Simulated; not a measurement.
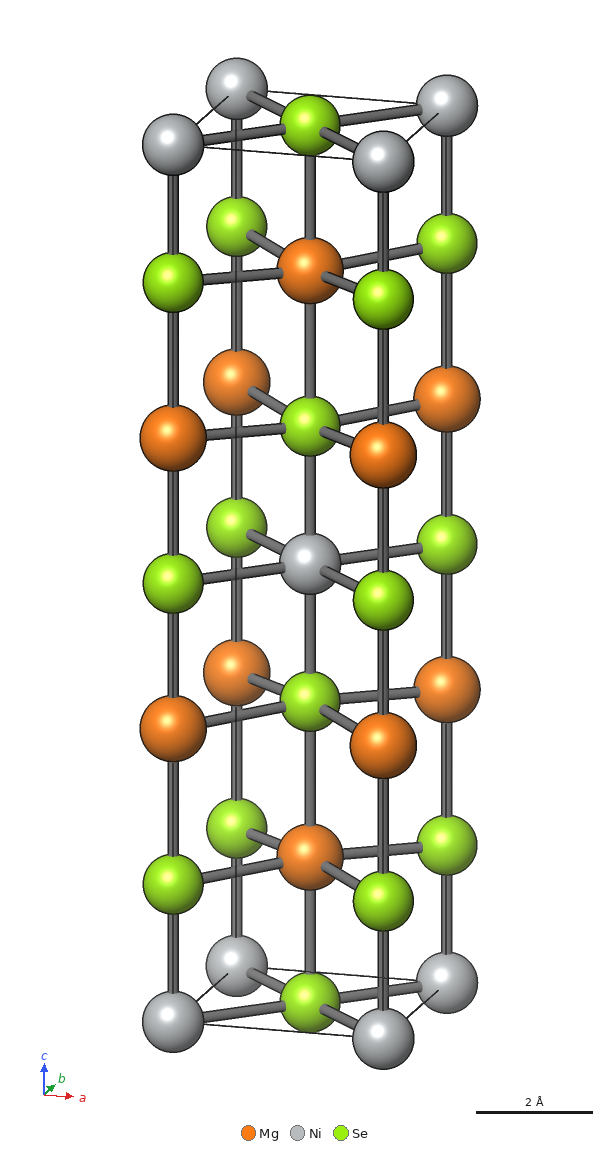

An orthographic ball-and-stick view of the structure, slightly off an axis. The conventional unit cell is drawn as a box. Cell: a = 3.81 Å, b = 3.81 Å, c = 15.77 Å, α = 90.00°, β = 90.00°, γ = 90.00°.

Provenance: a structure type filled with these elements by a generator (whether the compound takes this form wasn't checked). Earlier steps of the study, as a rule a relaxation of our own, may have changed the cell and positions, so they can lie some per cent off the listed ones. It was run through an electronic-structure code as a DFT input.

**Describe the arrangement of the atoms.**

Chemical formula Mg₂NiSe₃. It takes space group I4/mmm (No. 139) on a body-centred tetragonal lattice. It has 12 atoms to the cell (4 Mg, 2 Ni, 6 Se). Each Mg has six Se in a distorted octahedral arrangement at about 2.6 to 2.8 Å. The Ni atoms are each bonded to six Se in a distorted octahedral arrangement at about 2.5 to 2.7 Å. Se takes two kinds of site: 2b with four Ni and two Mg in an octahedral arrangement (about 2.7 Å to Ni, 2.6 Å to Mg); 4e with five Mg and one Ni in a distorted octahedral arrangement (about 2.7 to 2.8 Å to Mg, 2.5 Å to Ni). The bonds build a three-dimensional framework.

Computational set-up: DFT PBE, scalar-relativistic, plane waves, PAW, plane waves up to 420 eV, k-points about 0.17 Å⁻¹ apart, Gaussian smearing of 0.1 eV, no spin polarisation (a spin-restricted run, not always the ground state).

**Predict the gap.**

A metal: bands cross the Fermi level.

**How charged are the atoms, by the Bader scheme?**

Mg +1.63 e; Ni +0.46 e; Se -1.42 to -0.86 e.

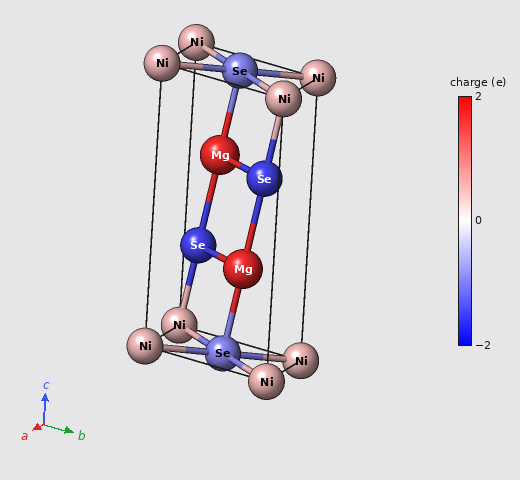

The atoms coloured by those charges. The run's cell of 6 atoms is drawn in a reduced setting, so axes and origin can differ from the first picture.

**Do the forces and the stress vanish for this geometry?**

Yes. All forces vanish to within 0.01 eV/Å. The pressure is 0.0 GPa, close to zero.

Time and hardware: the PBE single point behind this (6 atoms in its input) needed 5.5 min of wall time on one thread of Arm Neoverse V2, with a peak memory of 1.8 GiB. Command: `dft run input.yaml --threads 1 --pin off --max-ram 2560MiB --backend cpu --events-out ev --progress --plain --runs-dir out`. The host was shared with other jobs. The program was a development build.
